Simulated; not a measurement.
# Bands of 1T-CaI₂ monolayer along high-symmetry lines

1T-CaI₂ monolayer, a = 4.441 Å in the plane. The bands below were computed with PBE (a plane-wave cutoff of 420 eV and 12 × 12 × 1 k-points). Zero is the top of the valence band.

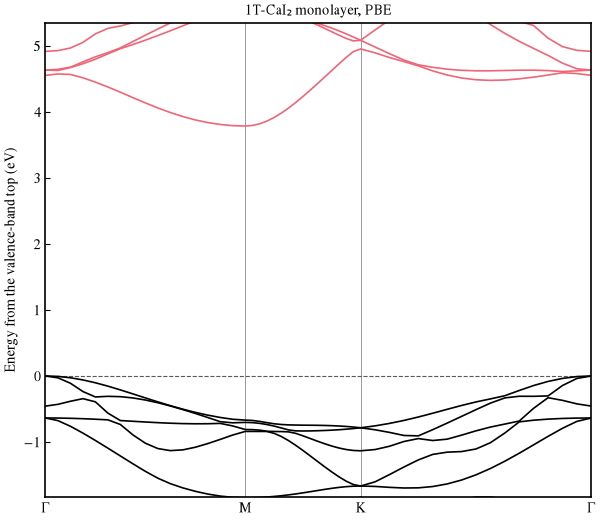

On the lines shown, the highest filled state is at Γ, the lowest empty one at M. That makes an indirect gap of 3.79 eV. Vertical transitions start at 4.43 eV, between M and Γ (about 25 % of the way from M). Gaps from PBE tend to fall short of measured ones, often by a third or more. Spin–orbit coupling is left out.

Cost of the run (SCF, bands and DOS, PBE-D3(BJ), CaI2, 3 atoms, k-mesh 12×12×1, cutoff 420 eV): 51 s of wall time on 2 threads of Intel Xeon at 2.50GHz (Skylake/Cascade Lake), shared host.
